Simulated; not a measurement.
# States across Os/BeO/Ir

The density of states of Os/BeO/Ir, layer by layer along the current (PBE). Dotted lines bound the barrier, the dashed one is the Fermi level; the scale's end colour stands for higher values too. The parts are Os hcp (0001), BeO wurtzite (0001) and Ir fcc (111). Spin–orbit coupling is left out. The stack stands between vacuum, so its outermost layers are free surfaces.

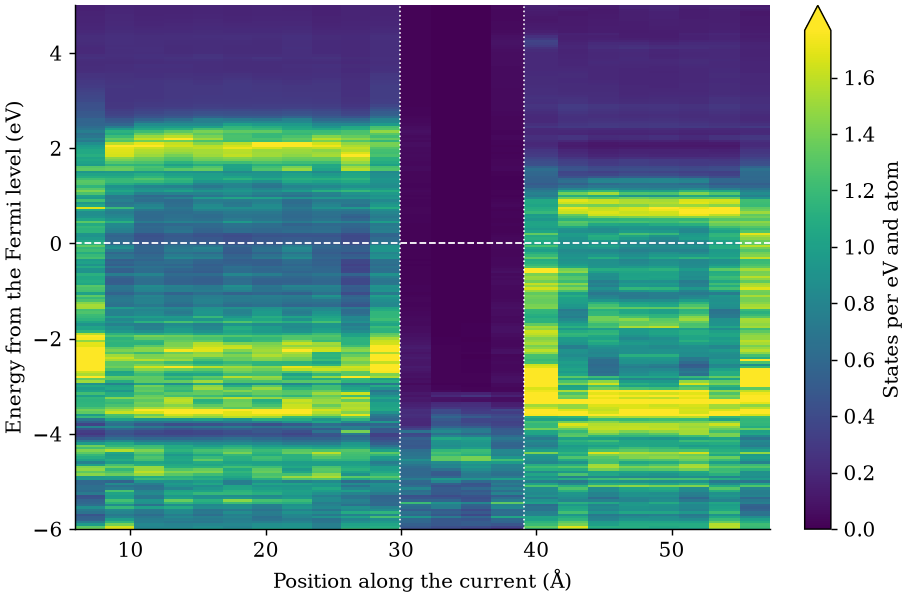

Within 0.15 eV of the Fermi level the layers inside the left electrode have 0.45 to 0.70 states per eV and atom and those inside the right one about 0.89; the barrier's first layer has 0.019 (Be/O), its last one 0.035 (Be/O), and those between them about 0.00095. States of a metal reach a little way into an insulator beside it; here few of them are left in the middle.

Values given without a source come from calculations.

Measured cost: 5.7 min on 4 threads of Intel Xeon at 2.50GHz (Skylake/Cascade Lake), shared host (SCF, transmission and DOS, PBE, Be4Ir8Os11O4, 27 atoms, k-mesh 12×12×1, cutoff 420 eV).
